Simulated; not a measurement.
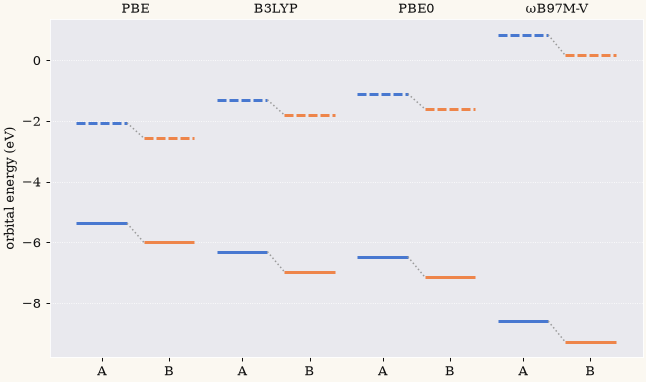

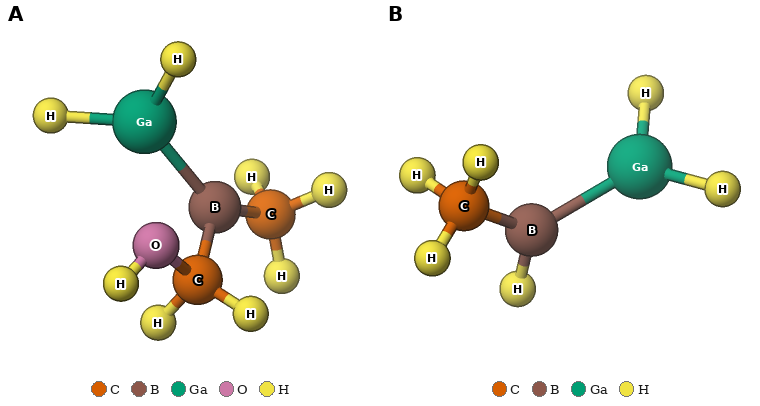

One change: A, C₂H₈BGaO (SMILES C[B]([GaH2])CO), becomes B, CH₆BGa (SMILES C[BH][GaH2]). CH₃O (bound through C) on B is replaced by H. HOMO (solid) and LUMO (dashed) computed in def2-TZVPP at PBE0-D4/def2-TZVP geometries, both minima by their frequencies, gas phase. Empty levels above zero depend strongly on the basis.

What does the change do to HOMO and LUMO?

Answer. PBE: the HOMO falls by 0.63 eV, the LUMO falls by 0.50 eV, and the separation goes from 3.31 to 3.44 eV. B3LYP: the HOMO falls by 0.66 eV, the LUMO falls by 0.50 eV, and the separation goes from 5.00 to 5.17 eV. PBE0: the HOMO falls by 0.66 eV, the LUMO falls by 0.49 eV, and the separation goes from 5.37 to 5.54 eV. ωB97M-V: the HOMO falls by 0.68 eV, the LUMO falls by 0.67 eV, and the separation goes from 9.43 to 9.44 eV.

Do the functionals agree on the effect?

Answer. They agree on the direction for both levels; the HOMO shift lies between −0.68 and −0.63 eV and the LUMO shift between −0.67 and −0.49 eV, while the separations themselves differ by up to 6.1 eV between functionals.

Note: one conformer of each flexible molecule.
